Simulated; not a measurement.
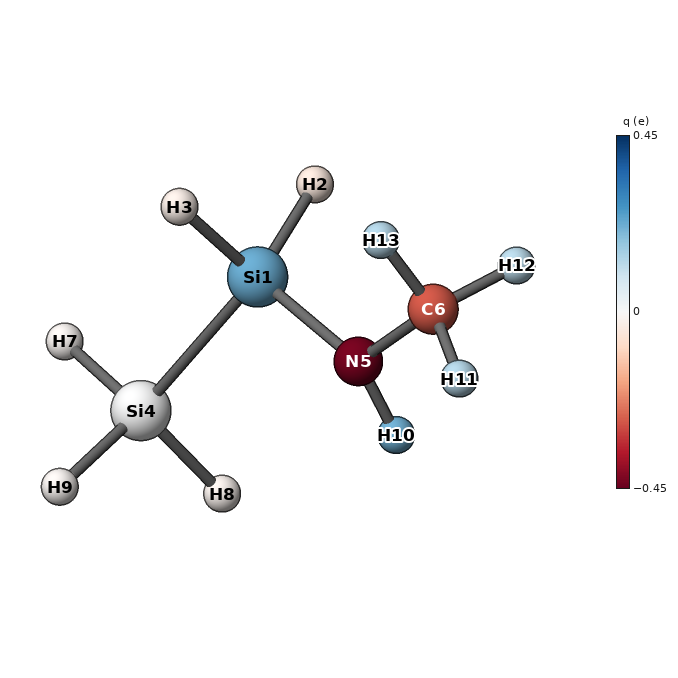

Atoms are coloured by their Mulliken charges. The geometry was computed by an optimisation with PBE0-D4/def2-TZVP. Method: RKS PBE0-D4/def2-TZVP.

Give the Mulliken charges atom by atom.

```csv
atom,value (e)
Si1,0.22
H2,−0.05
H3,−0.03
Si4,0.00
N5,−0.43
C6,−0.28
H7,−0.01
H8,−0.02
H9,−0.01
H10,0.22
H11,0.13
H12,0.12
H13,0.13
```

Mulliken values depend strongly on the basis set and can even reverse the polarity of a bond.

Timing: the PBE0-D4/def2-TZVP relaxation behind this (13 atoms in its input) took 9.5 s of wall time on 8 threads of Arm Neoverse V1. The host was shared, and the program was a development build.
